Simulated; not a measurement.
**What CsSnI3 (model cell, started as cubic perovskite with Sn in the octahedra) distorts into**

Aim: this structure of CsSnI3 (model cell, started as cubic perovskite with Sn in the octahedra) is to be tested for unstable modes, and one is followed downhill.

Main program and level: unnamed code; DFT PBEsol, scalar-relativistic, plane waves, PAW; PAW set soft_1.

The structure was built from a prototype and need not be the compound's stable phase.

In doubt: the program warns that the response may not be converged on this k-mesh, which bears on dielectric and field responses.

## (1) The starting structure

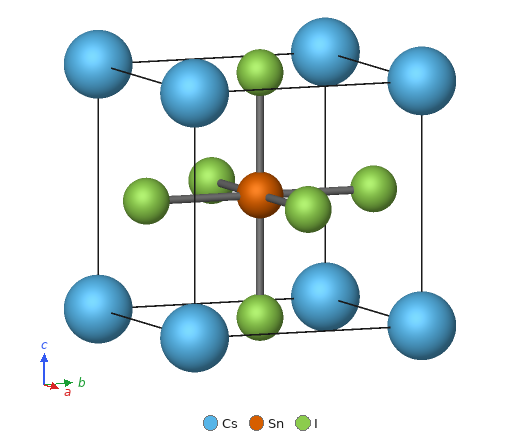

The cell as given, slightly off an axis (caesium blue, tin orange, iodine green). Some periodic images of atoms are drawn too.

As a file:

```cif
data_structure
_symmetry_space_group_name_H-M 'P 1'
_symmetry_Int_Tables_number 1
_cell_length_a 6.1356
_cell_length_b 6.1356
_cell_length_c 6.1356
_cell_angle_alpha 90.000
_cell_angle_beta 90.000
_cell_angle_gamma 90.000
_cell_volume 230.97
loop_
_atom_site_label
_atom_site_type_symbol
_atom_site_fract_x
_atom_site_fract_y
_atom_site_fract_z
_atom_site_occupancy
Cs1 Cs 0.00000 0.00000 0.00000 1
Sn2 Sn 0.50000 0.50000 0.50000 1
I3 I 0.50000 0.50000 0.00000 1
I4 I 0.50000 0.00000 0.50000 1
I5 I 0.00000 0.50000 0.50000 1
```

## (2) Response at finite wavevector

The cell comes from relaxations at this level that are not shown. Stability and thermal properties need the whole zone. Linear response on a 2×2×2 q mesh gives force constants as far as a supercell of that size would.

File input.yaml:

```yaml
crystal:
  lattice:
    - [6.1355631287, 0.0, 0.0]
    - [0.0, 6.1355631287, 0.0]
    - [0.0, 0.0, 6.1355631287]
  atoms:
    - { symbol: Cs, position: [0.0, 0.0, 0.0] }
    - { symbol: Sn, position: [0.5, 0.5, 0.5] }
    - { symbol: I, position: [0.5, 0.5, 0.0] }
    - { symbol: I, position: [0.5, 0.0, 0.5] }
    - { symbol: I, position: [0.0, 0.5, 0.5] }
kpoints:
  mp_grid: { grid: [6, 6, 6] }
hamiltonian:
  xc: pbesol
  pseudopotentials: { kind: paw, paw: { folder: soft_1 }, xc_functional: pbe }
scf:
  occupations: { method: gaussian, width: 0.01 }
output:
  eigenvalues: true
phonons:
  method: dfpt
  qmesh: [2, 2, 2]
  temperatures: { t_max: 1000, t_step: 50 }
  qpath:
    path:
      - [[0.0, 0.0, 0.0], [0.0, 0.5, 0.0], [0.5, 0.5, 0.0], [0.0, 0.0, 0.0], [0.5, 0.5, 0.5], [0.0, 0.5, 0.0]]
      - [[0.5, 0.5, 0.5], [0.5, 0.5, 0.0]]
    npoints: 10
```

Launch:

```bash
> dft run input.yaml --threads 8 --pin off --max-ram 16384MiB --backend cpu --events-out ev --progress --plain --runs-dir out
```

Numbers of over 12 decimals in the logs are rounded to 6 here.

What it wrote:

```text
Engine: dft, aarch64-unknown-linux-gnu
Pseudopotentials: kind: paw
Pseudopotential: Cs, paw, valence charge 9, recommended cutoff 420 eV (normal), soft_1/Cs.paw
Pseudopotential: Sn, paw, valence charge 14, recommended cutoff 420 eV (normal), soft_1/Sn.paw
Pseudopotential: I, paw, valence charge 17, recommended cutoff 420 eV (normal), soft_1/I.paw
Functional definition: PBEsol
  exchange = pbesol_x
  correlation = pbesol_c
Crystal: 5 atoms, lattice volume = 230.974 Å³
Basis set: ecut = 420 eV, 4553 PW (Γ), exchange–correlation on 90×90×90 points (8 copies of the dense FFT grid, shifted against one another)
Bands: 45, of which v1, the nominal top of the filled ones, is band 37 counted from 1 (36 counted from 0)
Symmetry: 48 space group operations
k-points: 20 of 216
Non-local potential: Cs, projectors of the file, l = 0: 3, l = 1: 2, l = 2: 2, l = 3: 2
Non-local potential: Sn, projectors of the file, l = 0: 2, l = 1: 2, l = 2: 2, l = 3: 1
Non-local potential: I, projectors of the file, l = 0: 2, l = 1: 2, l = 2: 2, l = 3: 1
PAW form: soft (Blöchl's): semilocal exchange-correlation on the pseudo side does not see the compensation charge
PAW frozen core: Cs, regenerated for the run's functional, and the local potential with it (the file was generated under x = pbe(κ = 0.804, μ = 0.219515), c = pbe(β = 0.066725))
PAW frozen core: Sn, regenerated for the run's functional, and the local potential with it (the file was generated under x = pbe(κ = 0.804, μ = 0.219515), c = pbe(β = 0.066725))
PAW frozen core: I, regenerated for the run's functional, and the local potential with it (the file was generated under x = pbe(κ = 0.804, μ = 0.219515), c = pbe(β = 0.066725))
PAW one-centre angular grid: Cs, 194 points (default); XC on 64 Gauss nodes
PAW one-centre angular grid: Sn, 590 points (default); XC on 64 Gauss nodes
PAW one-centre angular grid: I, 590 points (default); XC on 64 Gauss nodes
Initial density: superposition of atomic densities (chi_scale 0.1, normalization cell, long waves kept (reshape's long-wave potential 0.00 eV rms))
Initial wavefunctions: pseudopotential atomic-orbital guess
Functional: x = pbesol(κ = 0.804, μ = 0.123457), c = pbesol(β = 0.046)
SCF iter   1: F=—  HF=-33839.051086 eV  |F-HF|=—  |Δ(HF+E_count)|=         —  Δρ=2.54e-2  dr2=3.37e0  ethr=3.10e-3  ⟨swp⟩=9.2  Hψ=4092  notcnv=0
preconditioner: auto → LDOS  [insulator: Δε(μ)=0.435 eV  Ē_g=9.291 eV  σ=0.010 eV  W_gap=0.66  n_scr=32 (ndim 8)  ℏωp=13.8 eV  f_vac=0.062  D(μ)=1.43/eV (n_scr^D=6)  ε∞_Penn≈3.2  β→1.0]
SCF iter   2: F=—  HF=-33838.604918 eV  |F-HF|=—  |Δ(HF+E_count)|=   4.46e-1  Δρ=2.18e-2  dr2=2.30e0  ethr=3.10e-3  ⟨swp⟩=5.5  Hψ=2221  notcnv=0  defer=43
preconditioner: auto → Resta (q_TF=auto, 2.257 Å⁻¹)  ε∞=2.9  [insulator: Δε(μ)=0.345 eV  Ē_g=9.984 eV  σ=0.010 eV  W_gap=1.00  n_scr=32 (ndim 8)  ℏωp=13.8 eV  f_vac=0.070  D(μ)=0.00/eV (n_scr^D=0)  ε∞_Penn≈2.9  β→0.5]
SCF iter   3: F=—  HF=-33837.566065 eV  |F-HF|=—  |Δ(HF+E_count)|=    1.04e0  Δρ=3.19e-3  dr2=3.09e-2  ethr=3.10e-3  ⟨swp⟩=4.0  Hψ=1818  notcnv=0  defer=41
SCF iter   4: F=—  HF=-33837.566269 eV  |F-HF|=—  |Δ(HF+E_count)|=   2.04e-4  Δρ=1.56e-3  dr2=3.65e-3  ethr=4.17e-5  ⟨swp⟩=3.3  Hψ=2008  notcnv=0  defer=41
SCF iter   5: F=—  HF=-33837.562844 eV  |F-HF|=—  |Δ(HF+E_count)|=   3.42e-3  Δρ=6.57e-4  dr2=9.69e-4  ethr=4.93e-6  ⟨swp⟩=2.4  Hψ=1928  notcnv=0  defer=41
SCF iter   6: F=—  HF=-33837.562847 eV  |F-HF|=—  |Δ(HF+E_count)|=   2.20e-6  Δρ=1.21e-4  dr2=4.95e-5  ethr=1.31e-6  ⟨swp⟩=3.1  Hψ=1789  notcnv=0  defer=41
SCF iter   7: F=—  HF=-33837.562943 eV  |F-HF|=—  |Δ(HF+E_count)|=   9.63e-5  Δρ=6.35e-5  dr2=1.29e-5  ethr=6.69e-8  ⟨swp⟩=2.0  Hψ=1696  notcnv=0  defer=41
SCF iter   8: F=—  HF=-33837.562937 eV  |F-HF|=—  |Δ(HF+E_count)|=   6.09e-6  Δρ=2.44e-5  dr2=1.77e-6  ethr=1.74e-8  ⟨swp⟩=2.0  Hψ=1279  notcnv=0  defer=41
SCF iter   9: F=—  HF=-33837.562908 eV  |F-HF|=—  |Δ(HF+E_count)|=   2.84e-5  Δρ=5.54e-6  dr2=9.24e-8  ethr=2.40e-9  ⟨swp⟩=2.0  Hψ=1576  notcnv=0  defer=41
SCF iter  10: F=—  HF=-33837.562908 eV  |F-HF|=—  |Δ(HF+E_count)|=   5.52e-9  Δρ=8.87e-7  dr2=2.59e-9  ethr=1.25e-10  ⟨swp⟩=2.0  Hψ=1599  notcnv=0  defer=41
[...]
SCF 1 converged in 12 iterations: F = -33837.562908 eV  dr2 = 1.43e-12
  greatest PAW one-centre occupation: 0.999 electrons in one spin orbital (limit 2), on the I atom at site 2 (counted from 0), in its partial waves of l = 2
Initial density: read from a saved state, or passed on in memory by an earlier SCF of this step, an earlier step, the calling program or the single point that the run made first
[...]
eigensolver tolerance schedule: the retry pair's looser diagonalisation over-reported the residual by 113221.12 of it (diagonalisation noise at an unbounded share of the residual, at the tolerance the schedule requests for it); recorded, not acted on — ethr = c·dr2/N_el stays at c = 1.0e-1
preconditioner: auto → Resta (q_TF=auto, 2.257 Å⁻¹)  ε∞=3.0  [insulator: Δε(μ)=0.110 eV  Ē_g=9.714 eV  σ=0.010 eV  W_gap=1.00  n_scr=32 (ndim 8)  ℏωp=13.8 eV  f_vac=0.117  D(μ)=0.00/eV (n_scr^D=0)  ε∞_Penn≈3.0]
[...]
SCF 2 converged in 8 iterations: F = -33837.562908 eV  dr2 = 2.35e-12
k-points: 40 of 216 (irreducible under 8 space group operations, time reversal used)
[...]
SCF iter   1: F=—  HF=-33837.562943 eV  |F-HF|=—  |Δ(HF+E_count)|=         —  Δρ=1.23e-6  dr2=2.65e-9  ethr=5.06e-7  ⟨swp⟩=3.6  Hψ=10715  notcnv=0  defer=238
eigensolver tolerance schedule: the retry pair's looser diagonalisation over-reported the residual by 141054.07 of it (diagonalisation noise at an unbounded share of the residual, at the tolerance the schedule requests for it); recorded, not acted on — ethr = c·dr2/N_el stays at c = 1.0e-1
preconditioner: auto → Resta (q_TF=auto, 2.257 Å⁻¹)  ε∞=3.0  [insulator: Δε(μ)=0.110 eV  Ē_g=9.735 eV  n_scr=32 (ndim 8)  ℏωp=13.8 eV  f_vac=0.117  ε∞_Penn≈3.0]
SCF iter   2: F=—  HF=-33837.562908 eV  |F-HF|=—  |Δ(HF+E_count)|=   3.43e-5  Δρ=7.22e-7  dr2=9.00e-10  ethr=3.59e-12  ⟨swp⟩=4.5  Hψ=5585  notcnv=0  defer=237
SCF iter   3: F=—  HF=-33837.562908 eV  |F-HF|=—  |Δ(HF+E_count)|=  2.98e-10  Δρ=4.63e-7  dr2=3.75e-10  ethr=1.22e-12  ⟨swp⟩=2.0  Hψ=1903  notcnv=0  defer=237
SCF iter   4: F=—  HF=-33837.562908 eV  |F-HF|=—  |Δ(HF+E_count)|=  1.16e-10  Δρ=3.09e-7  dr2=1.68e-10  ethr=1.00e-12  ⟨swp⟩=1.0  Hψ=1703  notcnv=0  defer=237
SCF iter   5: F=—  HF=-33837.562908 eV  |F-HF|=—  |Δ(HF+E_count)|=  2.91e-11  Δρ=2.45e-7  dr2=1.02e-10  ethr=1.00e-12  ⟨swp⟩=13.8  Hψ=7753  notcnv=0
[...]
NSCF: frozen V_eff on 64 k-points
DFPT response loops at q = (0, 0, 0) (fractional): preconditioner auto → Resta (q_TF=auto, 2.257 Å⁻¹)  ε∞=23.3 (no band partly filled); β = 1.00, the filter's whole step (`scf.mixing.beta` (0.50) is not read by the response loops at its default; to damp them type it under 1.00, their step now; it binds the ground state too); Broyden in place of MSR1
NSCF: frozen V_eff on 128 k-points
DFPT response loops at q = (0, 0, -0.5) (fractional): mixed as the last ones told, above
NSCF: frozen V_eff on 128 k-points
DFPT response loops at q = (0, -0.5, -0.5) (fractional): mixed as the last ones told, above
NSCF: frozen V_eff on 128 k-points
DFPT response loops at q = (-0.5, -0.5, -0.5) (fractional): mixed as the last ones told, above
SCF converged after 12 iterations
Free energy (F): -33837.562908 eV
Harris-Foulkes:  -33837.562908 eV  (|F-HF|=1.46e-11)
Internal energy: -33837.562908 eV  (E = F + TS)
E sigma→0 (E₀):  -33837.562908 eV
Fermi energy:    5.814734 eV
--- Per-component energies (eV) ---
  E_band       = -1403.567203
  E_kinetic    = 788.507307
  E_local      = -9400.455452  (includes V_loc(G=0)·N_el)
  E_nonlocal   = 524.438899
  E_hartree    = 4275.306639
  E_xc         = -624.301014
  E_vxc        = -550.196247  (∫ρ·V_xc dr)
  E_paw        = -23383.121445  (= ΣΔE_a)
  E_vpaw       = -1316.467833  (= ΣTr[D̂ρ^β])
  E_aug_tail   = -0.007149  (compensation charges beyond the density's cutoff)
  E_ewald      = -6019.596105
  E_core_change = 1.665411  (= ΣΔE_core)
  E_smearing   = -0.000000  (= −TS)
  E_closure    = 0.000000  (closes the sum)
  Σ components = -33837.562908   (vs F -33837.562908, Δ=0.00e0)
--- Band table (eV; the first three rows and the last of 20) ---
  k-point 0: bands = [... 33 lower, 3.1875, 3.3688, 3.3688, 3.3688, 7.6508, 8.5552, 8.5552, 8.8850, ... 4 higher]
  k-point 1: bands = [... 33 lower, 3.1388, 3.3207, 3.3207, 3.3405, 7.9499, 8.7194, 8.8036, 8.9804, ... 4 higher]
  k-point 2: bands = [... 33 lower, 3.0468, 3.2541, 3.2541, 3.5536, 7.6924, 8.6906, 9.1555, 9.2639, ... 4 higher]
  k-point 19: bands = [... 33 lower, 3.8367, 3.8367, 3.8367, 5.7602, 5.8703, 5.8703, 5.8703, 8.4637, ... 4 higher]
--- Phonons (Γ-DFPT): 4 representative perturbations + reference (Σ response iterations 13) ---
  ASR residual: 1.308e-4 → 0.000e0 eV/Å²; symmetrization residual: 3.041e-5 eV/Å²
  ASR residual per site (eV/Å²): 1.31e-4 5.37e-5 4.82e-5 4.82e-5 4.82e-5
  Γ frequencies (cm⁻¹): -8.49 -8.49 -8.49 0.00 0.00 0.00 18.99 18.99 18.99 23.16 23.16 23.16 66.28 66.28 66.28
  Unit cell's response to a homogeneous field: 3 representative field directions (Σ response iterations 21)
  ε∞ (high-frequency dielectric tensor):
       11.848346    -0.000000     0.000000
       -0.000000    11.848346     0.000000
        0.000000     0.000000    11.848346
  ε⁰ (static dielectric tensor): not given — the deck does not say what the cell's rigid motions are, and on a molecule in a box or a wire the rigid rotations would enter the sum over the modes at Γ. For a crystal or a slab, whose only rigid motions are the translations, set phonons.rigid_motions: translations.
  Born effective charges Z* (e; rows j = field, columns β = displacement):
    site 0:
         1.37454   -0.00000    0.00000
        -0.00000    1.37454    0.00000
        -0.00000    0.00000    1.37454
    site 1:
         5.95576    0.00000    0.00000
         0.00000    5.95576    0.00000
         0.00000    0.00000    5.95576
    site 2:
        -0.65578   -0.00000   -0.00000
         0.00000   -0.65578   -0.00000
         0.00000    0.00000   -6.01874
    site 3:
        -0.65578   -0.00000   -0.00000
        -0.00000   -6.01874    0.00000
         0.00000    0.00000   -0.65578
    site 4:
        -6.01874   -0.00000    0.00000
        -0.00000   -0.65578    0.00000
         0.00000    0.00000   -0.65578
  Z* charge neutrality: 4.682e-3 e pre-enforcement
  solved inside a basis spanned on the 6×6×6 k-mesh, on 10×10×10 k-points transformed towards the longest dipole, which do not settle them: ε∞ is read to err by 1.7e-1, Z* by 2.7e-1 e; Z* is corrected for what the basis lacks
  optical modes at Γ without the LO–TO term, one row a degenerate level:
      ω (cm⁻¹)  modes    IR ((D/Å)²/amu)
         -8.49      3             2.3214
         18.99      3             0.0000
         23.16      3             0.5865
         66.28      3            38.9829
  optical modes at Γ + LO–TO along q̂ = [1.0000, 0.0000, 0.0000]:
      ω (cm⁻¹)  modes    IR ((D/Å)²/amu)
         -8.49      2             1.5476
          9.55      1             0.0535
         18.99      3             0.0000
         23.16      2             0.3910
         24.33      1             0.0247
         66.28      2            25.9886
        122.71      1            13.8854
  optical modes at Γ + LO–TO along q̂ = [0.0000, 1.0000, 0.0000]:
      ω (cm⁻¹)  modes    IR ((D/Å)²/amu)
         -8.49      2             1.5476
          9.55      1             0.0535
         18.99      3             0.0000
         23.16      2             0.3910
         24.33      1             0.0247
         66.28      2            25.9886
        122.71      1            13.8854
  optical modes at Γ + LO–TO along q̂ = [0.0000, 0.0000, 1.0000]:
      ω (cm⁻¹)  modes    IR ((D/Å)²/amu)
         -8.49      2             1.5476
          9.55      1             0.0535
         18.99      3             0.0000
         23.16      2             0.3910
         24.33      1             0.0247
         66.28      2            25.9886
        122.71      1            13.8854
--- Phonons (arbitrary-q DFPT): 4 irreducible q on the 2×2×2 mesh ---
  q = [0.0000, 0.0000, 0.0000] (star 1, of the zone-centre solve; hermiticity 4.84e-5, symmetrization 1.21e-10): -8.49 -8.49 -8.49 -0.00 -0.00 0.00 18.99 18.99 18.99 23.16 23.16 23.16 66.28 66.28 66.28
  q = [0.0000, 0.0000, -0.5000] (star 3, 9 solved perturbations in 504 linear systems a pass and spin channel, the states on 64 of 216 k-point pairs; hermiticity 1.41e-5, symmetrization 6.12e-12): 8.09 8.09 14.19 14.19 27.03 27.08 27.08 31.98 33.37 34.41 34.41 70.76 70.76 110.14 115.97
  q = [0.0000, -0.5000, -0.5000] (star 3, 9 solved perturbations in 504 linear systems a pass and spin channel, the states on 64 of 216 k-point pairs; hermiticity 6.35e-6, symmetrization 2.49e-12): -20.45 10.84 11.70 11.70 27.00 27.00 30.82 30.82 34.93 44.99 72.63 108.58 112.42 112.42 118.52
  q = [-0.5000, -0.5000, -0.5000] (star 1, 4 solved perturbations in 184 linear systems a pass and spin channel, the states on 64 of 216 k-point pairs; hermiticity 1.52e-5, symmetrization 1.27e-11): -20.45 -20.45 -20.45 9.96 9.96 9.96 43.40 43.40 43.40 108.20 108.20 115.04 115.04 115.04 120.85
  sum rule: each row above includes the acoustic sum rule's correction from the zone centre's row sums; it moved no ω² by more than (0.52 cm⁻¹)²
  mesh force constants: q→R imaginary residual 4.88e-18; ASR residual 1.308e-4 → 0.000e0 eV/Å²; symmetrization residual 5.773e-15 eV/Å²
  interpolated dispersion: 63 rows × 15 modes
  density of states and harmonic sums: on the 10×10×10 q-mesh, interpolated from the force constants of a 2×2×2 supercell (with the dipole–dipole term)
  largest difference from the sums on the solved wave vectors: F 2.14e-1 eV, S 2.74e-4 and C_V 6.00e-5 eV/K
  zero-point energy: 0.042936 eV/cell   skipped modes (ω ≤ 0): 60, of them read as no rigid motion or as one in doubt: 57 (8.010e-1 modes/cell left out, lowest -20.45 cm⁻¹)   left out of the sums: 5.36e-2 of the cell's modes: C_V's classical limit lies that fraction below 3 k_B per atom; for a crystal, a wire or a layer, F and S can be off by more, and a phonons.interpolated_qmesh denser along its periods is the remedy for the sampling
```

Run time: 3.9 min. Hardware: 8 threads of Arm Neoverse V2, shared host; peak memory 2.4 GiB.

Numbers from this step:

```yaml
gap_on_the_k_mesh: 0.1101 eV
volume_per_atom: 46.19 Å³
sum_rule_residual_before_enforcement: 1.31e-4 eV/Å²
lowest_frequency_on_the_path: -20.45 cm⁻¹
point_group: m-3m
highest_frequency_on_the_path_or_at_a_solved_wavevector: 124.3 cm⁻¹
highest_optical_mode_at_the_zone_centre_no_lo_to_term: 66.28 cm⁻¹
lowest_optical_zone_centre_mode: -8.49 cm⁻¹
lowest_mode_on_the_q_mesh_acoustic_modes_at_gamma_apart: -20.45 cm⁻¹
```

Frequencies (cm⁻¹) solved at each irreducible wavevector; negative means imaginary. Frequencies by wavevector, by row:

```
q in reciprocal lattice units  star  mode 1  mode 2  mode 3  mode 4  mode 13  mode 14  mode 15
                        0 0 0     1    -8.5    -8.5    -8.5       0     66.3     66.3     66.3
                     0 0 -0.5     3     8.1     8.1    14.2    14.2     70.8    110.1      116
                  0 -0.5 -0.5     3   -20.4    10.8    11.7    11.7    112.4    112.4    118.5
               -0.5 -0.5 -0.5     1   -20.4   -20.4   -20.4      10      115      115    120.8
```

Interpolated from a 2×2×2 q mesh, with the LO-TO term (at Γ the limit along the path; where Γ stands inside the path, tables give the limit on arrival). The phonon branches at the labelled points (cm⁻¹):

```
    point  branch 1  branch 2  branch 3  branch 4  branch 12  branch 13  branch 14  branch 15
        Γ        -8        -8         0         0         24         66         66        123
        X         8         8        14        14         71         71        110        116
        M       -20        11        12        12        109        112        112        118
        Γ        -8        -8         0         0         24         66         66        123
        R       -20       -20       -20        10        115        115        115        121
        X         8         8        14        14         71         71        110        116
jump to R       -20       -20       -20        10        115        115        115        121
        M       -20        11        12        12        109        112        112        118
```

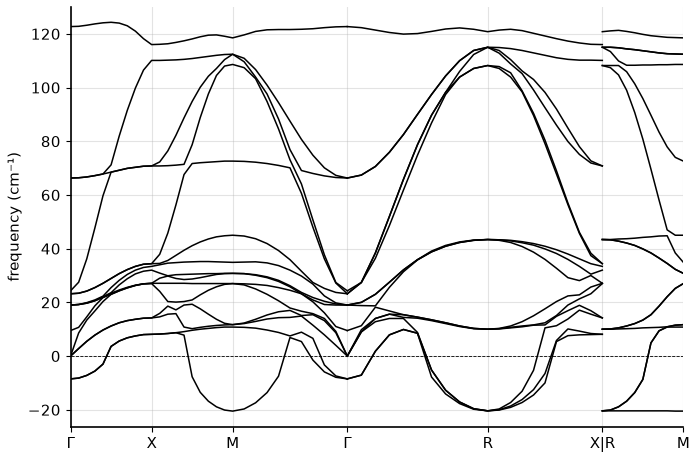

Phonon branches along the path.

Symmetry leaves 4 wavevectors to solve. The lowest mode among them, the acoustic zeros apart, lies at q = (0, -0.5, -0.5) and is imaginary, 20.4i cm⁻¹, so the energy falls along it.

[end of part 1 of 3]

[Logs are printed without paths, hosts, clocks, repeated set-up lines and the standing remarks that a program may print on its own settings, such as how far it seeks lower states.]

[Hosts, paths, dates, database ids (printed as entryN), source tags and the programs' standing remarks are cut or masked in the printed files.]
